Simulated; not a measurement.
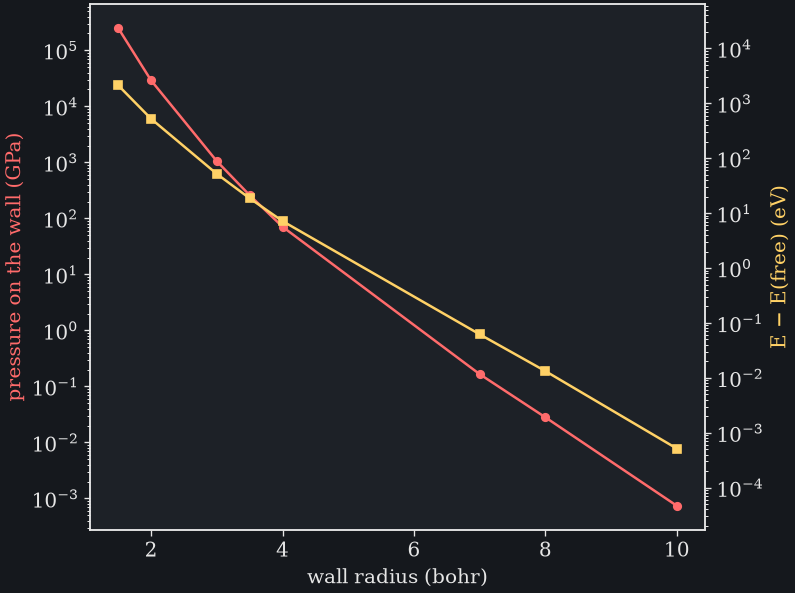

System: the thorium ion Th²⁺, configuration [Rn] 5f1 6d1 (high spin). It is put inside a hard spherical wall of varying radius. The calculation used the in-house radial solver at this level: scalar-relativistic Kohn-Sham, LDA (Slater exchange, Perdew-Wang correlation), spin-polarised, spherical densities, finite nucleus. The plot shows the pressure on the wall (left axis) and the energy above the free species (right axis).

Read the pressure and the energy cost of confinement.

Answer. The pressure grows from 0.00074 GPa at 10 bohr through 71 GPa at 4 bohr to 250000 GPa at 1.5 bohr, and the energy above the free species from 0.000514 eV through 7.16 eV to 2126 eV. The pressure is −dE/dV with V = 4πR³/3.

Run times: 11 timed runs behind this took 0.31 to 0.37 s of wall time each (median 0.35 s), on one thread (processor not recorded).
